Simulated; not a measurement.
# Quasiparticle gap of BO (GaSe-type monolayer)

How far does one-shot GW move the HSE06 gap of BO (GaSe-type monolayer)?

Method: HSE06, then G0W0 on it, plane waves, PAW, in the unnamed code.

## Step 1: Set-up

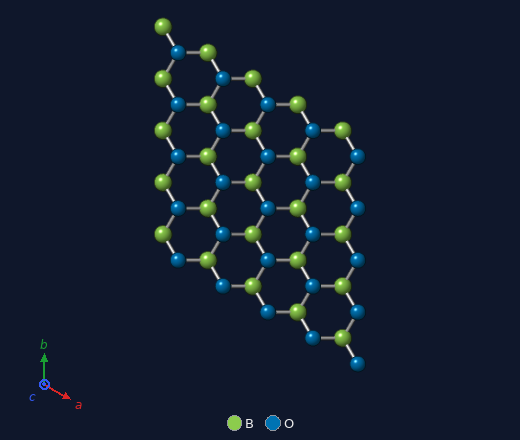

Start, viewed from above; boron green, oxygen blue. 5×5×1 cells are drawn.

The cell holds 4 atoms: 2 B and 2 O. Its edges and angles: a = 2.442 Å, b = 2.442 Å, c = 29.000 Å, α = 90.0°, β = 90.0°, γ = 120.0°. Vacuum lies along c.

The structure was relaxed with PBE. The runs that relaxed it are not among those shown. The Coulomb interaction is cut off across the vacuum.

The logs state that the PAW files were generated under PBE.

## Step 2: HSE06 levels on the mesh and at listed points

HSE06 mixes in a quarter of exact exchange at short range.

This step: DFT, HSE06, plane waves, PAW; PAW set soft_1.

Contents of input.yaml:

```yaml
crystal:
  lattice:
    - [2.442226206, 0.0, 0.0]
    - [-1.221113103, 2.1150299362, 0.0]
    - [0.0, 0.0, 29.0]
  atoms:
    - { symbol: B, position: [0.3333333333, 0.6666666667, 0.5305535553] }
    - { symbol: B, position: [0.3333333333, 0.6666666667, 0.4694464447] }
    - { symbol: O, position: [0.6666666667, 0.3333333333, 0.5503965249] }
    - { symbol: O, position: [0.6666666667, 0.3333333333, 0.4496034751] }
  periodic: [true, true, false]
kpoints:
  mp_grid: { grid: [6, 6, 1] }
  band_path:
    path:
      - [0.0, 0.0, 0.0]
      - [0.5, 0.0, 0.0]
      - [0.3333333333, 0.3333333333, 0.0]
      - [0.1111111111, 0.1111111111, 0.0]
      - [0.35, 0.0, 0.0]
    npoints: 1
hamiltonian:
  xc: hse06
  pseudopotentials: { kind: paw, paw: { folder: soft_1 } }
scf:
  occupations: { method: fixed }
  n_extra_bands: 5
  convergence: { dr2_threshold: 1.0e-10 }
output:
  eigenvalues: true
  write_density: true
  write_potential: true
  elf: true
  volumetric_format: npy
```

Started as:

```sh
$ dft run input.yaml --threads 4 --pin off --max-ram 17510MiB --backend cpu --events-out ev --progress --plain --runs-dir out
```

Numbers of over 12 decimals in the logs are rounded to 6 here.

Log:

```text
scf.n_extra_bands = 5 over 9 filled bands (N_el = 18.0): the run solves 14 bands
Engine: dft, aarch64-unknown-linux-gnu
Pseudopotentials: kind: paw
Pseudopotential: B, paw, valence charge 3, recommended cutoff 420 eV (normal), soft_1/B.paw
Pseudopotential: O, paw, valence charge 6, recommended cutoff 420 eV (normal), soft_1/O.paw
Functional definition: HSE06
  parameter a = 0.25
  parameter omega = 0.11/bohr
  exchange = pbe_x - a*pbe_x_sr(omega) + a*exact_x_sr(omega)
  correlation = pbe_c
davidson cushion auto → on  (no smearing: the cushion is to keep the highest requested band from converging to the state above it; pin scf.eigensolver.cushion to override)
Crystal: 4 atoms, lattice volume = 149.796 Å³
Basis set: ecut = 420 eV, 2839 PW (Γ)
Bands: 14, of which v1, the nominal top of the filled ones, is band 9 counted from 1 (8 counted from 0)
Symmetry: 12 space group operations
Space group: P-6m2 (ITA 187), of the structure as read, at distance tolerance 5.3e-5 Å
k-points: 7 of 36 (time reversal used)
Non-local potential: B, projectors of the file, l = 0: 2, l = 1: 2, l = 2: 1
Non-local potential: O, projectors of the file, l = 0: 2, l = 1: 2, l = 2: 1
PAW form: soft (Blöchl's): semilocal exchange-correlation on the pseudo side does not see the compensation charge
PAW frozen core: B, regenerated for the run's functional, and the local potential with it (the file was generated under x = pbe(κ = 0.804, μ = 0.219515), c = pbe(β = 0.066725))
PAW frozen core: O, regenerated for the run's functional, and the local potential with it (the file was generated under x = pbe(κ = 0.804, μ = 0.219515), c = pbe(β = 0.066725))
PAW one-centre angular grid: B, 110 points (default); XC on 64 Gauss nodes
PAW one-centre angular grid: O, 110 points (default); XC on 96 Gauss nodes
Initial density: superposition of atomic densities (neutral atoms: chi_scale 0, normalization atom)
Initial wavefunctions: pseudopotential atomic-orbital guess
Functional: x = pbe(κ = 0.804, μ = 0.219515), c = pbe(β = 0.066725), warm-up for x = pbe(κ = 0.804, μ = 0.219515) + 0.25 (exact − pbe) at short range (hse, ω = 0.207870 Å⁻¹), c = pbe(β = 0.066725); HSE06 as pw.x's `hse` composes it (authors' and Libxc's form: `xc: wpbeh`)
iter 1 solved again at ethr=2.33e-2 eV; its pass at ethr=1.00e-1 eV (dr2=4.20e0 eV) is discarded
SCF iter   1: F=—  HF=-1449.932341 eV  |F-HF|=—  |Δ(HF+E_count)|=         —  Δρ=6.30e-2  dr2=4.21e0  ethr=2.33e-2  ⟨swp⟩=3.9  Hψ=622  notcnv=0
preconditioner: auto → none  [insulator: Δε(μ)=5.341 eV  Ē_g=19.246 eV  n_scr=16 (ndim 8)  ℏωp=12.9 eV  f_vac=0.774]
SCF iter   2: F=—  HF=-1448.836629 eV  |F-HF|=—  |Δ(HF+E_count)|=    1.10e0  Δρ=2.81e-2  dr2=6.97e-1  ethr=2.33e-2  ⟨swp⟩=4.0  Hψ=273  notcnv=0  defer=6
SCF iter   3: F=—  HF=-1448.723134 eV  |F-HF|=—  |Δ(HF+E_count)|=   1.13e-1  Δρ=1.08e-2  dr2=1.48e-1  ethr=3.87e-3  ⟨swp⟩=4.9  Hψ=300  notcnv=0  defer=6
iter 4 solved again at ethr=5.43e-5 eV; its pass at ethr=8.23e-4 eV (dr2=9.78e-3 eV) is discarded
SCF iter   4: F=—  HF=-1448.703012 eV  |F-HF|=—  |Δ(HF+E_count)|=   2.01e-2  Δρ=3.59e-3  dr2=9.31e-3  ethr=5.43e-5  ⟨swp⟩=4.1  Hψ=550  notcnv=0  defer=4
SCF iter   5: F=-1448.704401 eV  HF=-1448.704227 eV  |F-HF|=1.74e-4  |Δ(HF+E_count)|=   1.21e-3  Δρ=8.05e-4  dr2=3.65e-4  ethr=5.17e-5  ⟨swp⟩=2.6  Hψ=229  notcnv=0  defer=1
SCF 1 stopped early in 5 iterations: F = -1448.704401 eV  dr2 = 3.65e-4
  greatest PAW one-centre occupation: 0.860 electrons in one spin orbital (limit 2), on the O atom at site 3 (counted from 0), in its partial waves of l = 0
Initial density: handed on by an earlier stage of this run
Initial wavefunctions: those handed on with the density
Functional: x = pbe(κ = 0.804, μ = 0.219515) + 0.25 (exact − pbe) at short range (hse, ω = 0.207870 Å⁻¹), c = pbe(β = 0.066725); HSE06 as pw.x's `hse` composes it (authors' and Libxc's form: `xc: wpbeh`)
Exchange kernel: α = 0.2500, screened, ω = 0.2079 Å⁻¹, Wigner–Seitz truncation, v(0) = 1026.9046 eV·Å³, q-mesh 6×6×1, nearest image of the exchange supercell L = 14.65 Å, pair-density grid 15×15×135, without the augmentation charges, whose exchange is taken in its separable form by FFT convolution over the k-point mesh (sized by the pseudopotential files, 15×15×200 at the most), smooth part of the exact exchange by density-matrix convolution
Frozen-core exchange: fock
SCF iter   1: F=—  HF=-1448.707876 eV  |F-HF|=—  |Δ(HF+E_count)|=         —  Δρ=4.70e-3  dr2=2.47e-2  ethr=2.03e-5  ⟨swp⟩=10.6  Hψ=583  notcnv=0
preconditioner: auto → none  [insulator: Δε(μ)=6.329 eV  Ē_g=20.469 eV  n_scr=16 (ndim 8)  ℏωp=12.9 eV  f_vac=0.786]
SCF iter   2: F=—  HF=-1448.700148 eV  |F-HF|=—  |Δ(HF+E_count)|=   7.73e-3  Δρ=1.60e-3  dr2=2.09e-3  ethr=2.03e-5  ⟨swp⟩=4.0  Hψ=310  notcnv=0
SCF iter   3: F=—  HF=-1448.705026 eV  |F-HF|=—  |Δ(HF+E_count)|=   4.88e-3  Δρ=3.72e-4  dr2=1.26e-4  ethr=9.13e-6  ⟨swp⟩=4.0  Hψ=297  notcnv=0  defer=2
SCF iter   4: F=-1448.704987 eV  HF=-1448.704987 eV  |F-HF|=1.21e-7  |Δ(HF+E_count)|=   3.88e-5  Δρ=2.91e-5  dr2=6.12e-6  ethr=6.16e-7  ⟨swp⟩=3.9  Hψ=290  notcnv=0
SCF 2 stopped early in 4 iterations: F = -1448.704987 eV  dr2 = 6.12e-6
  greatest PAW one-centre occupation: 0.864 electrons in one spin orbital (limit 2), on the O atom at site 3 (counted from 0), in its partial waves of l = 0
hybrid outer 1: dexx = +6.287e-3 eV, tail = 2.30e-5 eV
Exchange kernel: α = 0.2500, screened, ω = 0.2079 Å⁻¹, Wigner–Seitz truncation, v(0) = 1026.9046 eV·Å³, q-mesh 6×6×1, nearest image of the exchange supercell L = 14.65 Å, pair-density grid 15×15×135, without the augmentation charges, whose exchange is taken in its separable form by FFT convolution over the k-point mesh (sized by the pseudopotential files, 15×15×200 at the most), smooth part of the exact exchange by density-matrix convolution
Frozen-core exchange: fock
SCF iter   1: F=—  HF=-1448.705096 eV  |F-HF|=—  |Δ(HF+E_count)|=         —  Δρ=4.84e-5  dr2=1.68e-6  ethr=6.38e-7  ⟨swp⟩=4.1  Hψ=264  notcnv=0
preconditioner: auto → none  [insulator: Δε(μ)=6.318 eV  Ē_g=20.454 eV  n_scr=16 (ndim 8)  ℏωp=12.9 eV  f_vac=0.787]
iter 2 solved again at ethr=2.15e-10 eV; its pass at ethr=8.49e-9 eV (dr2=3.88e-8 eV) is discarded
SCF iter   2: F=—  HF=-1448.705096 eV  |F-HF|=—  |Δ(HF+E_count)|=   1.07e-7  Δρ=9.04e-6  dr2=1.25e-7  ethr=2.15e-10  ⟨swp⟩=4.3  Hψ=634  notcnv=0  defer=2
SCF iter   3: F=—  HF=-1448.705096 eV  |F-HF|=—  |Δ(HF+E_count)|=   7.99e-7  Δρ=5.25e-6  dr2=2.45e-8  ethr=2.15e-10  ⟨swp⟩=5.6  Hψ=399  notcnv=0  defer=9
SCF iter   4: F=—  HF=-1448.705096 eV  |F-HF|=—  |Δ(HF+E_count)|=   8.14e-9  Δρ=1.52e-6  dr2=2.83e-9  ethr=1.26e-10  ⟨swp⟩=3.3  Hψ=259  notcnv=0  defer=2
SCF iter   5: F=—  HF=-1448.705096 eV  |F-HF|=—  |Δ(HF+E_count)|=   1.47e-8  Δρ=9.64e-7  dr2=7.83e-10  ethr=7.57e-12  ⟨swp⟩=6.1  Hψ=404  notcnv=0  defer=8
SCF iter   6: F=-1448.705096 eV  HF=-1448.705096 eV  |F-HF|=3.87e-12  |Δ(HF+E_count)|=  3.00e-10  Δρ=1.45e-7  dr2=5.72e-11  ethr=4.13e-12  ⟨swp⟩=3.6  Hψ=250  notcnv=0  defer=2
SCF 3 converged in 6 iterations: F = -1448.705096 eV  dr2 = 5.72e-11
  greatest PAW one-centre occupation: 0.864 electrons in one spin orbital (limit 2), on the O atom at site 2 (counted from 0), in its partial waves of l = 0
hybrid outer 2: dexx = +9.885e-7 eV, tail = 4.33e-9 eV, Δε = 3.28e-3 eV (about 5.16e-5 eV left of the loop's levels)
NSCF: frozen V_eff on 5 k-points
WARN: The output density's exchange-correlation potential varies sharply where the density is thin. Do not read a vacuum level from v_tot or v_xc, or from such a field of the output density. On a cell that repeats whose density bears no net charge and no dipole along the vacuum's axis use v_es (v_loc + v_h of the components); under efield.dipole_correction with no amplitude use v_es + v_field, which holds any externa [...]
hybrid SCF converged: 2 outer / 10 inner (+5 warm-up), last move |dexx| = 9.88e-7 eV, tail = 4.33e-9 eV
Stability not checked: this state was not tested for a lower state beside it, because the functional holds exact exchange (a hybrid, or Hartree-Fock), whose exchange loop this test does not read (fock_operator; see scf.lower_state_search)
Free energy (F): -1448.705096 eV
Frozen-core exchange: fock
Harris-Foulkes:  -1448.705096 eV  (|F-HF|=3.87e-12)
Internal energy: -1448.705096 eV  (E = F + TS)
E sigma→0 (E₀):  -1448.705096 eV
Fermi energy:    -7.718333 eV
--- Per-component energies (eV) ---
  E_band       = -315.907316
  E_kinetic    = 441.109404
  E_local      = -32943.321314  (includes V_loc(G=0)·N_el)
  E_nonlocal   = 118.236647
  E_hartree    = 16226.813498
  E_xc         = -168.201335
  E_vxc        = -207.555747  (∫ρ·V_xc dr)
  E_exx        = -50.135233  (= α·E_x^exact, valence–valence)
  E_paw        = -472.909111  (= ΣΔE_a)
  E_vpaw       = -77.734149  (= ΣTr[D̂ρ^β])
  E_aug_tail   = 0.001573  (compensation charges beyond the density's cutoff)
  E_ewald      = 15399.779208
  E_core_change = -0.078433  (= ΣΔE_core)
  E_smearing   = -0.000000  (= −TS)
  E_closure    = -0.000000  (closes the sum)
  Σ components = -1448.705096   (vs F -1448.705096, Δ=-3.41e-12)
--- Band table (eV; the first three rows and the last of 7) ---
  k-point 0: bands = [... 5 lower, -11.4051, -11.2117, -11.2117, -7.9756, -0.3359, -0.2164, 0.5937, 0.6632, ... 1 higher]
  k-point 1: bands = [... 5 lower, -12.9390, -12.1235, -11.8639, -7.7183, 0.5527, 0.5700, 1.4118, 1.5162, ... 1 higher]
  k-point 2: bands = [... 5 lower, -13.3166, -12.9675, -12.1481, -8.1742, -0.5826, 2.5357, 3.3724, 3.5310, ... 1 higher]
  k-point 6: bands = [... 5 lower, -17.0646, -12.6755, -11.3850, -9.2715, -1.2050, 3.8262, 6.1263, 6.6965, ... 1 higher]
  the weakly bound empty levels are not read free of the cell's end (exact_exchange)
```

The job ended after 18 s (4 threads of Arm Neoverse V2, shared host; peak memory 1.2 GiB).

In the SCF lines HF is the Harris–Foulkes energy and dr2 the Hartree energy of the density residual, in eV; the loop may stop once dr2 is under the threshold and the program's other checks hold. Hψ counts applications of the Hamiltonian.

This step gave:

```yaml
gap: 6.293 eV
valence_top_at: k = (0.111, 0.111, 0.000)
conduction_bottom_at: M
least_direct_gap: 7.568 eV
cell_height: 29.00 Å
thickness_between_outer_atoms: 2.923 Å
ionisation_potential_top_face: 7.694 eV
electron_affinity_top_face: 1.400 eV
exact_exchange_fraction: 0.25
```

Over mesh and listed points the gap is 6.293 eV, from k = (0.111, 0.111, 0.000) to k = (0.500, 0.000, 0.000). The least direct gap found is 7.568 eV, at k = (0.350, 0.000, 0.000). On the 6×6×1 mesh alone the same run gives 6.318 eV, so that mesh misses an edge of HSE06: 6.318 − 6.293 = +0.025 eV. The program's warnings for this run: xc potential rough in thin density.

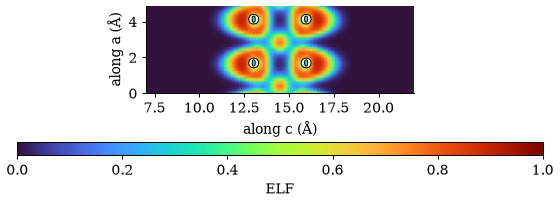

ELF in the ca plane at fractional y = 0.333, with atoms of O within 0.2 Å of it. It is the smooth field of the valence electrons, not physical close to the nuclei. The far vacuum is left out of the map.

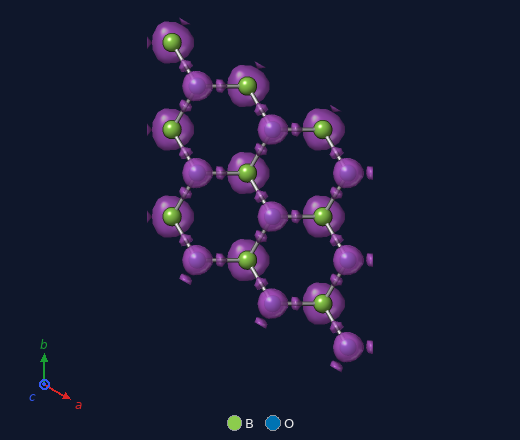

Surface of ELF = 0.85. 3×3×1 cells are drawn.

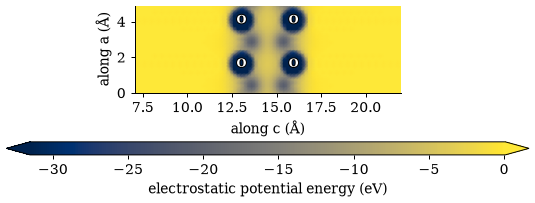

Electrostatic potential energy in the ca plane at fractional y = 0.333, with atoms of O within 0.2 Å of it. With pseudopotentials it is smooth inside the atoms' cores, unlike the true potential. The far vacuum is left out of the map.

(Part 1 of 2 ends here.)

[Paths, hosts, dates, memory and timing lines, banners, echoed tables and standing remarks are left out of the program output.]

[Logs are printed without paths, hosts, clocks, repeated set-up lines and the standing remarks that a program may print on its own settings, such as how far it seeks lower states.]

[Runs of the session that timed out or met a known fault of the program may be left out.]

[Cells called generated may have been cut or substituted from an entry of the Crystallography Open Database or the Materials Project.]

[Hosts, paths, dates, database ids (printed as entryN), source tags and the programs' standing remarks are cut or masked in the printed files.]
